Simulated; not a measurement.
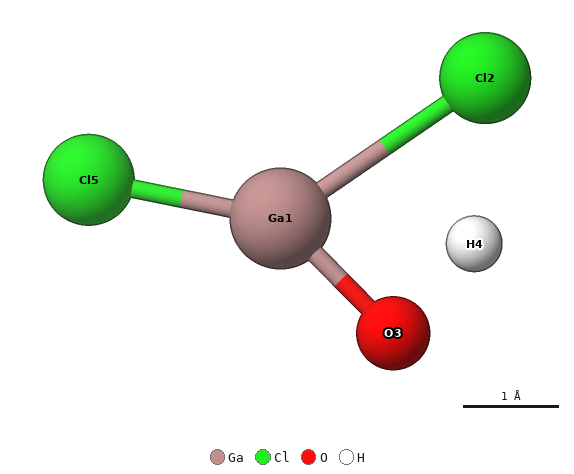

Fig. 1: The starting structure (ball-and-stick view, seen on its broad side; atoms are numbered from 1 in the order of the input). Sticks mark near contacts. Bond lengths as drawn: Cl–Ga 2.07 to 2.61 Å and Ga–O 1.71 Å.

## Run report: GaHCl₂O, geometry relaxation

System: GaHCl₂O.
Method: RKS BLYP-D4/def2-SVP.

The input holds or restrains some coordinates. It belongs to a series of runs on one base structure; here: pulled along the bonds that form and break, towards end B. Figures and captions count atoms from 1; the log counts them from 0 in places.

## Output
```
The last accepted step is kept in [file] (removed where the run ends without a failure and the disk answers)
Engine: dft, aarch64-unknown-linux-gnu
Functional definition: BLYP
  parameter beta = 0.0042
  parameter a = 0.04918
  parameter b = 0.132
  parameter c = 0.2533
  parameter d = 0.349
  exchange = b88_x(beta = beta)
  correlation = lyp_c(a = a, b = b, c = c, d = d)
946 factors; their error is unknown
mean field evaluation 1: about -79463.7495 eV, gradient 7.3e1 eV
mean field evaluation 2: about -79294.7027 eV, gradient 2.1e2 eV
mean field evaluation 4: about -79471.6631 eV, gradient 2.9e1 eV
mean field evaluation 8: about -79473.4899 eV, gradient 3.4e-1 eV
mean field evaluation 16: about -79473.4378 eV, gradient 1.4e-3 eV
mean field -79473.43781438 eV, -2920.5949706476 hartree, gradient 4.5e-5 eV, S^2 0.000000; 0 other end points of the search recorded, 0 dependent functions left out
the calculation of the forces begins
reference -79473.43811043 eV, -2920.5949815272 hartree; 37, 37 occupied and 50, 50 virtual orbitals, 946 factors
relax step   1: F+E_penalty+E_count = -79473.71542368 eV  Δ(F+E_penalty+E_count) = +0.000e0 eV  max|allowed force component| = 2.346e0 eV/Å  E_restraint = 30.61540886 eV  max|allowed force component, restraints' pulls added| = 3.532e1 eV/Å  Δτ_max = 0.0000 Å  (28 SCF iters, accepted)
  distance H 3 - Cl 1 = 1.7588 Å
  distance Ga 0 - Cl 1 = 2.6139 Å
  distance H 3 - O 2 = 1.2703 Å
these checks for a lower state are left out or cut short: starts, cluster_reference, orbital_swaps, neighbouring_geometries, increment
946 factors; their error is unknown
mean field -79472.56377443 eV, -2920.5628502719 hartree, gradient 9.5e-6 eV, S^2 0.000000; 0 other end points of the search recorded, 0 dependent functions left out
the calculation of the forces begins
reference -79472.56407330 eV, -2920.5628612552 hartree; 37, 37 occupied and 50, 50 virtual orbitals, 946 factors
relax step   2: F+E_penalty+E_count = -79472.83461410 eV  Δ(F+E_penalty+E_count) = +8.808e-1 eV  max|allowed force component| = 2.557e0 eV/Å  E_restraint = 14.00883046 eV  max|allowed force component, restraints' pulls added| = 2.598e1 eV/Å  Δτ_max = 0.1949 Å  (36 SCF iters, accepted)
  distance H 3 - Cl 1 = 1.6161 Å
  distance Ga 0 - Cl 1 = 2.9241 Å
  distance H 3 - O 2 = 1.5825 Å
these checks for a lower state are left out or cut short: starts, cluster_reference, orbital_swaps, neighbouring_geometries, increment
946 factors; their error is unknown
mean field evaluation 32: about -79472.4682 eV, gradient 1.4e-5 eV
mean field -79472.46820726 eV, -2920.5593382432 hartree, gradient 5.7e-5 eV, S^2 0.000000; 0 other end points of the search recorded, 0 dependent functions left out
the calculation of the forces begins
reference -79472.46850939 eV, -2920.5593493463 hartree; 37, 37 occupied and 50, 50 virtual orbitals, 946 factors
relax step   3: F+E_penalty+E_count = -79472.72919532 eV  Δ(F+E_penalty+E_count) = +1.054e-1 eV  max|allowed force component| = 2.975e0 eV/Å  E_restraint = 4.65690473 eV  max|allowed force component, restraints' pulls added| = 1.432e1 eV/Å  Δτ_max = 0.1950 Å  (32 SCF iters, accepted)
  distance H 3 - Cl 1 = 1.4551 Å
  distance Ga 0 - Cl 1 = 3.1430 Å
  distance H 3 - O 2 = 1.8996 Å
these checks for a lower state are left out or cut short: starts, cluster_reference, orbital_swaps, neighbouring_geometries, increment
946 factors; their error is unknown
mean field -79472.71563207 eV, -2920.5684309373 hartree, gradient 3.6e-5 eV, S^2 0.000000; 0 other end points of the search recorded, 0 dependent functions left out
the calculation of the forces begins
reference -79472.71594328 eV, -2920.5684423740 hartree; 37, 37 occupied and 50, 50 virtual orbitals, 946 factors
relax step   4: F+E_penalty+E_count = -79472.96218640 eV  Δ(F+E_penalty+E_count) = -2.330e-1 eV  max|allowed force component| = 1.197e0 eV/Å  E_restraint = 0.28982140 eV  max|allowed force component, restraints' pulls added| = 3.330e0 eV/Å  Δτ_max = 0.1949 Å  (32 SCF iters, accepted)
  distance H 3 - Cl 1 = 1.3170 Å
  distance Ga 0 - Cl 1 = 3.4203 Å
  distance H 3 - O 2 = 2.2006 Å
these checks for a lower state are left out or cut short: starts, cluster_reference, orbital_swaps, neighbouring_geometries, increment
946 factors; their error is unknown
mean field -79472.75341478 eV, -2920.5698194262 hartree, gradient 2.7e-5 eV, S^2 0.000000; 0 other end points of the search recorded, 0 dependent functions left out
the calculation of the forces begins
reference -79472.75372947 eV, -2920.5698309907 hartree; 37, 37 occupied and 50, 50 virtual orbitals, 946 factors
relax step   5: F+E_penalty+E_count = -79472.99433010 eV  Δ(F+E_penalty+E_count) = -3.214e-2 eV  max|allowed force component| = 9.767e-1 eV/Å  E_restraint = 0.01088521 eV  max|allowed force component, restraints' pulls added| = 1.710e0 eV/Å  Δτ_max = 0.1932 Å  (32 SCF iters, accepted)
  distance H 3 - Cl 1 = 1.3556 Å
  distance Ga 0 - Cl 1 = 3.5426 Å
  distance H 3 - O 2 = 2.2780 Å
these checks for a lower state are left out or cut short: starts, cluster_reference, orbital_swaps, neighbouring_geometries, increment
946 factors; their error is unknown
mean field -79472.78993415 eV, -2920.5711614881 hartree, gradient 4.1e-5 eV, S^2 0.000000; 0 other end points of the search recorded, 0 dependent functions left out
the calculation of the forces begins
reference -79472.79024878 eV, -2920.5711730506 hartree; 37, 37 occupied and 50, 50 virtual orbitals, 946 factors
relax step   6: F+E_penalty+E_count = -79473.03242618 eV  Δ(F+E_penalty+E_count) = -3.810e-2 eV  max|allowed force component| = 3.169e-1 eV/Å  E_restraint = 0.00176413 eV  max|allowed force component, restraints' pulls added| = 3.354e-2 eV/Å  Δτ_max = 0.0761 Å  (27 SCF iters, accepted)
  distance H 3 - Cl 1 = 1.3229 Å
  distance Ga 0 - Cl 1 = 3.5344 Å
  distance H 3 - O 2 = 2.2640 Å
946 factors; their error is unknown
mean field evaluation 64: about -79472.7899 eV, gradient 5.4e-2 eV
```

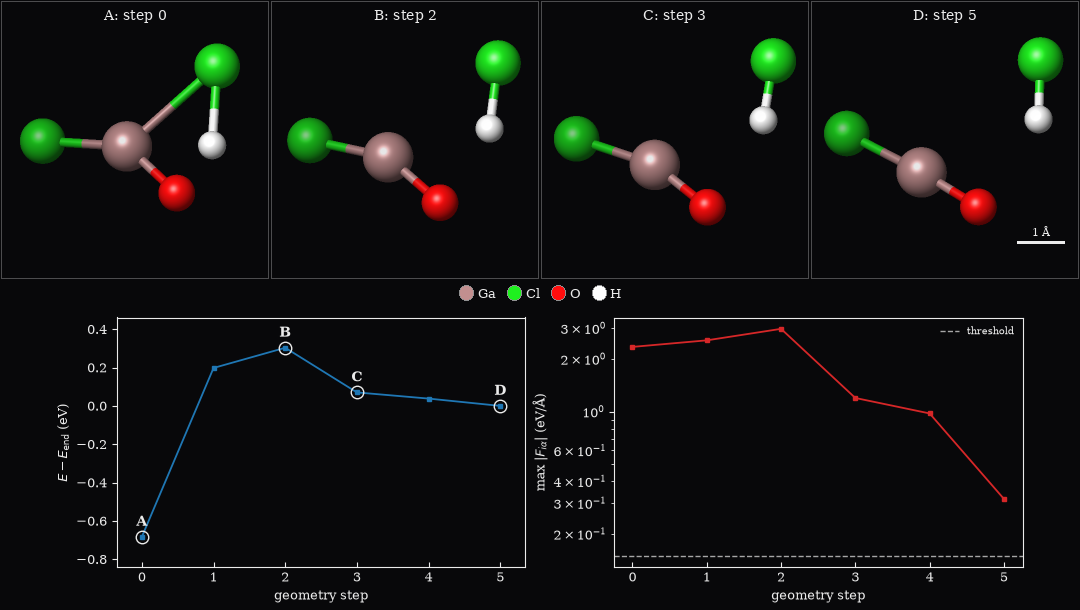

Fig. 2: Frames of the restrained relaxation (ball-and-stick view, seen at a tilt) above the curves, on which the letters mark them (the first geometry is step 0 here and step 1 in the log).

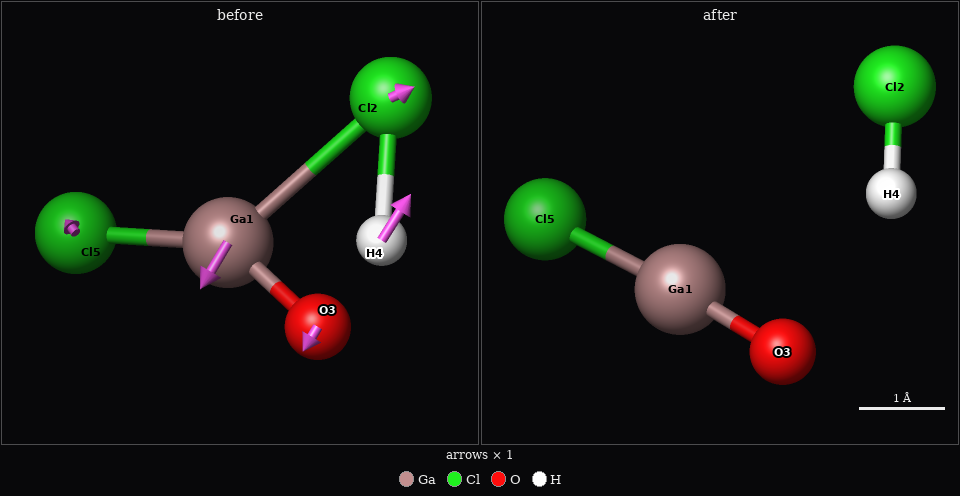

Fig. 3: Before (left) and after (right) the restrained relaxation, at one scale (ball-and-stick view, seen at a tilt). The pink arrows give the displacements, at true length. The largest move after the best rigid fit is that of H4, 0.65 Å. Largest moves by element: H 0.65 Å, Ga 0.64 Å, O 0.34 Å, Cl 0.33 Å. Distances before and after: Ga1–Cl2 2.614 → 3.534 Å, Cl2–H4 1.759 → 1.323 Å, Ga1–Cl5 2.069 → 2.129 Å, Ga1–O3 1.709 → 1.680 Å. New bonds form: Cl2–H4 (1.76 → 1.32 Å). Among the angles that change: O3–Ga1–Cl5 146.1° → 176.8°. After 5 geometry steps the energy has risen by 0.683 eV. The largest force component goes from 2.3 to 0.32 eV/Å. (Atoms are counted from 1 in the order of the input.)

```
mean field -79472.78993415 eV, -2920.5711614881 hartree, gradient 4.1e-5 eV, S^2 0.000000; 1 other end points of the search recorded, 0 dependent functions left out
the calculation of the forces begins
reference -79472.79024878 eV, -2920.5711730506 hartree; 37, 37 occupied and 50, 50 virtual orbitals, 946 factors
Total energy: -79473.03274081 eV, -2920.5800844685 hartree
Atom 0 at    -0.864600     0.788941    -0.294673 Å, force     0.096544    -0.104201     0.043045 eV/Å
Atom 1 at     1.884531    -1.350881     0.301644 Å, force    -0.316920     0.082315     0.085803 eV/Å
Atom 2 at    -1.297050    -0.294218     0.913844 Å, force     0.173611    -0.084915    -0.003613 eV/Å
Atom 3 at     0.704050    -1.353031     0.898713 Å, force     0.034239     0.110346    -0.123831 eV/Å
Atom 4 at    -0.426831     2.209190    -1.819528 Å, force     0.012525    -0.003545    -0.001404 eV/Å
Dipole moment:    -0.063939     0.385099    -0.319501 e Å
```

## Trajectory as extended XYZ (Å, eV, eV/Å), 6 frames, from step=1 to step=6
```
5
Properties=species:S:1:pos:R:3:forces:R:3 step=1 energy=-79473.71542
Ga   -0.2811    0.5204   -0.3347    1.3831  -0.6610  -0.1006
Cl    1.6994   -1.1099    0.1674   -0.4361   0.7749  -0.4722
O    -0.9888   -0.4385    0.8903    1.3671  -2.0187   1.2359
H     0.1159   -1.0642    0.9314   -2.3455   1.0679   0.1200
Cl   -0.5453    2.0922   -1.6544    0.0314   0.8368  -0.7830
5
Properties=species:S:1:pos:R:3:forces:R:3 step=2 energy=-79472.83461
Ga   -0.4205    0.6175   -0.3539    0.0461  -2.5568   2.3085
Cl    1.7697   -1.2265    0.2399   -1.6310   0.5341   0.3543
O    -1.0969   -0.3790    0.8884    1.5070  -0.5730  -0.1779
H     0.2975   -1.1271    0.8990   -0.0150   0.5301  -0.5373
Cl   -0.5497    2.1152   -1.6734    0.0929   2.0656  -1.9477
5
Properties=species:S:1:pos:R:3:forces:R:3 step=3 energy=-79472.72920
Ga   -0.5352    0.6783   -0.3525   -0.8012  -2.8235   2.9747
Cl    1.8112   -1.3097    0.2963   -1.7104   0.3437   0.5671
O    -1.2083   -0.3196    0.8883    1.2184   0.1938  -0.7510
H     0.4787   -1.1925    0.8689    1.0101   0.0577  -0.5983
Cl   -0.5464    2.1434   -1.7010    0.2832   2.2283  -2.1925
5
Properties=species:S:1:pos:R:3:forces:R:3 step=4 energy=-79472.96219
Ga   -0.7007    0.7354   -0.3229   -0.6240  -0.9858   1.1971
Cl    1.8760   -1.4087    0.3563   -0.0897   0.1530  -0.0901
O    -1.3087   -0.2759    0.8986    0.6868   0.0938  -0.4080
H     0.6595   -1.2583    0.8379   -0.2709   0.0086   0.1170
Cl   -0.5261    2.2074   -1.7700    0.2978   0.7304  -0.8160
5
Properties=species:S:1:pos:R:3:forces:R:3 step=5 energy=-79472.99433
Ga   -0.8677    0.8038   -0.3101    0.0417  -0.3654   0.3299
Cl    1.8894   -1.3369    0.2949   -0.9767   0.0011   0.4703
O    -1.2821   -0.2949    0.9149    0.2705   0.2945  -0.4185
H     0.7016   -1.4143    0.9437    0.7051   0.2279  -0.5431
Cl   -0.4411    2.2423   -1.8434   -0.0406  -0.1581   0.1613
5
Properties=species:S:1:pos:R:3:forces:R:3 step=6 energy=-79473.03243
Ga   -0.8646    0.7889   -0.2947    0.0965  -0.1042   0.0430
Cl    1.8845   -1.3509    0.3016   -0.3169   0.0823   0.0858
O    -1.2971   -0.2942    0.9138    0.1736  -0.0849  -0.0036
H     0.7040   -1.3530    0.8987    0.0342   0.1103  -0.1238
Cl   -0.4268    2.2092   -1.8195    0.0125  -0.0035  -0.0014
```

This output came from the following input.

## Input
```yaml
crystal:
  periodic: [false, false, false]
  atoms:
    - { symbol: Ga, position_ang: [-0.2811, 0.5204, -0.3347] }
    - { symbol: Cl, position_ang: [1.6994, -1.1099, 0.1674] }
    - { symbol: O, position_ang: [-0.9888, -0.4385, 0.8903] }
    - { symbol: H, position_ang: [0.1159, -1.0642, 0.9314] }
    - { symbol: Cl, position_ang: [-0.5453, 2.0922, -1.6544] }
basis:
  gaussian: { orbitals: def2-SVP }
hamiltonian:
  xc: blyp
  dispersion: d4
relax:
  f_tol: 0.15
  max_steps: 25
  restrain:
    - { distance: [3, 1], at: 1.33, k: 30.0 }
    - { distance: [0, 1], at: 3.54, k: 30.0 }
    - { distance: [3, 2], at: 2.27, k: 30.0 }
```

Launched with:
```bash
dft run input.yaml --threads 2 --pin off --max-ram 3072MiB --backend cpu --events-out ev --progress --plain --runs-dir out
```

## Summary

| quantity | value |
| --- | --- |
| outcome | converged under the restraints of the input |
| total energy | −79473.0327 eV |
| mean-field energy | −79472.7902 eV |
| largest force (length of the vector) at the end, held atoms and coordinates included | 0.338 eV/Å |
| hardware | 2 threads of Arm Neoverse V2, 24 GiB of memory available, shared host |
| wall time | 7.5 s (CPU time 14 s) |
| peak memory | 0.13 GiB |
